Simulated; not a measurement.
# GaHO$_{3}$Si (SMILES O=[Si](O)[O][Ga]): what the fields show

```xyz
6

Ga    0.4936   -3.9890   -1.5143
O    -2.6619   -3.8584    1.4727
O    -0.2214   -3.4134    0.0871
O    -0.5650   -2.2299    2.3916
Si   -1.2719   -3.2401    1.3014
H    -1.1194   -2.0594    3.1654
```

Geometry: B3LYP-D3(BJ)/def2-SVP.

All numbers below come from isolated molecule in a Gaussian basis; Kohn-Sham density functional theory, functional PBE0.

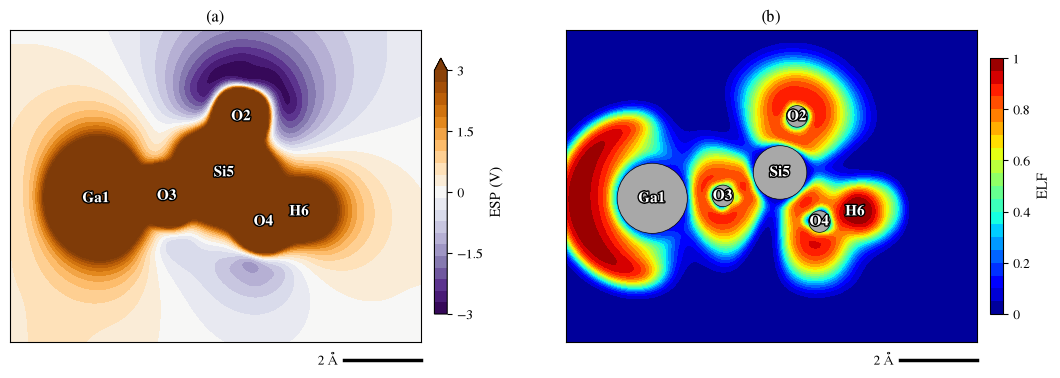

Figure 1. (a) molecular electrostatic potential; (b) electron localisation function on the molecular plane. Grey discs cover the atomic cores in the ELF map.

Describe what can be read from this map.

Answer. The section cuts through Ga, O, Si and H sites. Si–O (1.53 Å): the ELF peaks at about 0.85 between the atoms; a short, strongly polar bond. Ga–O (1.85 Å): the ELF peaks at about 0.85 in the valence shell of O, 0.6 Å from its nucleus, and is about 0.20 at the midpoint. O–H (0.97 Å): the ELF climbs to about 1 towards the hydrogen, as it does in any bond to H; an ordinary covalent bond to hydrogen. Si–O (1.61 Å): the ELF peaks at about 0.85 between the atoms, as expected for a short, strongly polar bond. The ELF also peaks beside O4, O3 and O2, away from the bonds: lone-pair regions. In this plane, outside the dense part of the molecule, the potential is most negative (−3.0 V) near O2.

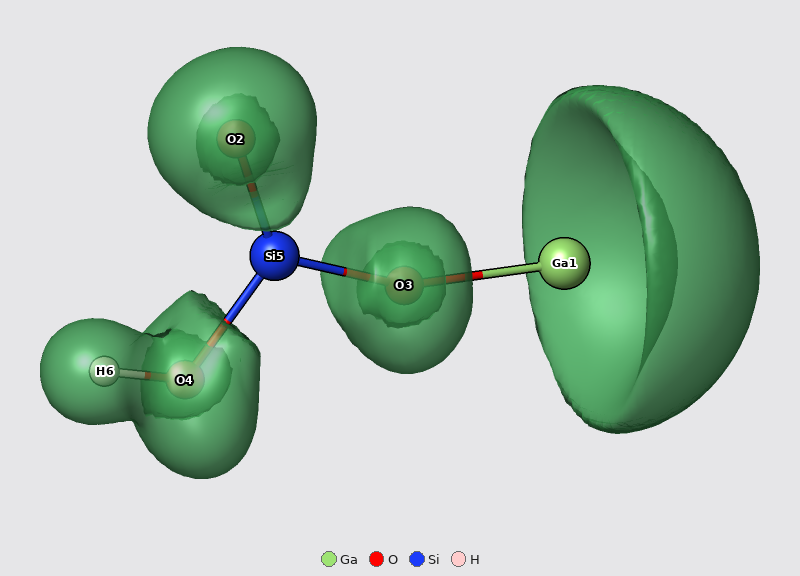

Figure 2. Isosurface of the electron localisation function at 0.75 (green), seen at a tilt. Core shells and regions of very low density are left out.

Describe the localisation domains.

Answer. At this value the surface marks out one lobe on Ga, pointing away from the bonds (lone pairs), two regions wrapped around O (the valence shell of each) and one joined region spread over several atoms (H, O), in which their bonds and any lone pairs are merged.

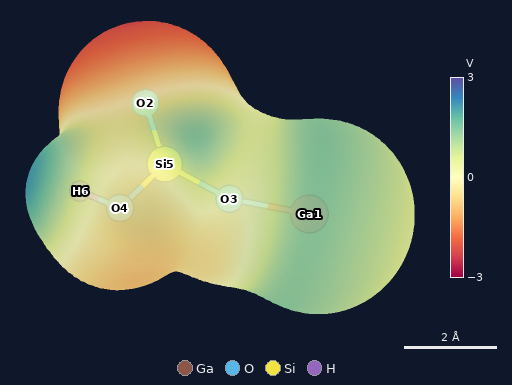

Figure 3. The electrostatic potential painted on the density surface at 0.001 e/bohr³, seen at a tilt; the colour scale runs from red (negative) to blue (positive).

Describe the electrostatic potential map.

Answer. The most negative region (about −2.2 V) lies over O2, the most positive (about +2.1 V) over H6. O2 is a likely acceptor of a hydrogen bond.

How polar is the molecule by this calculation?

Answer. Its dipole moment is 4.00 D.

The run behind this (6 atoms in its input) took 18 s on one thread of Arm Neoverse V1. Command: `dft run input.yaml --threads 1 --pin off --max-ram 2610MiB --events-out events.jsonl --progress --plain --runs-dir runs`. The host was shared, and the program was a development build.
